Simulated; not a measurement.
Structure (in its standard cell), coordinates from a relaxation at fixed volume with the program, DFT PBEsol, scalar-relativistic, plane waves, PAW; the starting structure was generated, so it need not be a known form of this composition:

```yaml
crystal:
  lattice:
    - [4.39756, 0.00000, 0.00000]
    - [0.00000, 4.39756, 0.00000]
    - [0.00000, 0.00000, 7.23750]
  atoms:
    - { symbol: Br, position: [0.50000, 0.50000, 0.33550] }
    - { symbol: Br, position: [0.50000, 0.50000, 0.66450] }
    - { symbol: Fr, position: [0.00000, 0.00000, 0.00000] }
    - { symbol: F, position: [0.50000, 0.50000, 0.00000] }
```

Q: Predict the [221] zone-axis pattern (200 kV, kinematic, B = 0.5 Å²).

A: The spots form a centred rectangular net whose two shortest vectors correspond to d = 3.11 Å and 2.79 Å, 63.3° apart. They are -1 1 0 and -1 0 2. The pattern has symmetry 2mm. No reflection of this zone is absent.

Strongest reflections with d > 0.96 Å, one of each family (|F|² from tabulated Gaussian fits of the electron scattering factors, times a small damping for the curvature of the Ewald sphere):

```
    hkl  d (Å)  I (strongest = 100)
 1 -1 0  3.110                  100
 1 0 -2  2.794                   32
 2 -2 0  1.555                   29
2 -1 -2  1.728                   13
 3 -3 0  1.037                   10
3 -2 -2  1.156                    5
```

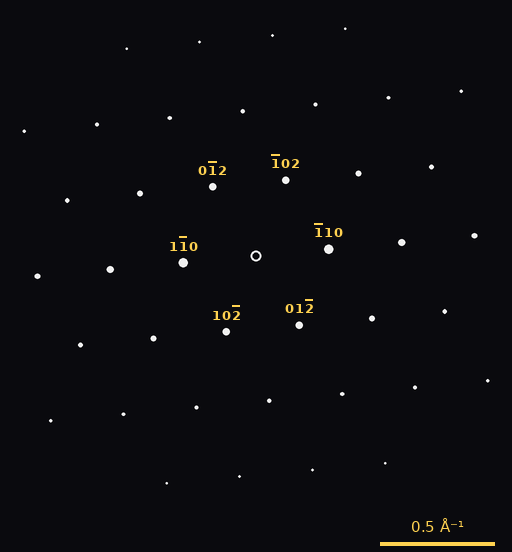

Calculated pattern, seen from the source side with [221] pointing towards the source.

Run time: a run of the PBEsol fixed-volume relaxation behind this (4 atoms in its input) took 7.3 s of wall time on 4 threads of Intel Xeon Platinum 8559C (Emerald Rapids), with a peak memory of 0.87 GiB. Command: `dft run input.yaml --threads 4 --pin off --max-ram 4096MiB --backend cpu --events-out ev --progress --plain --runs-dir out`. The host was shared, so the time is rough. The program was a development build.
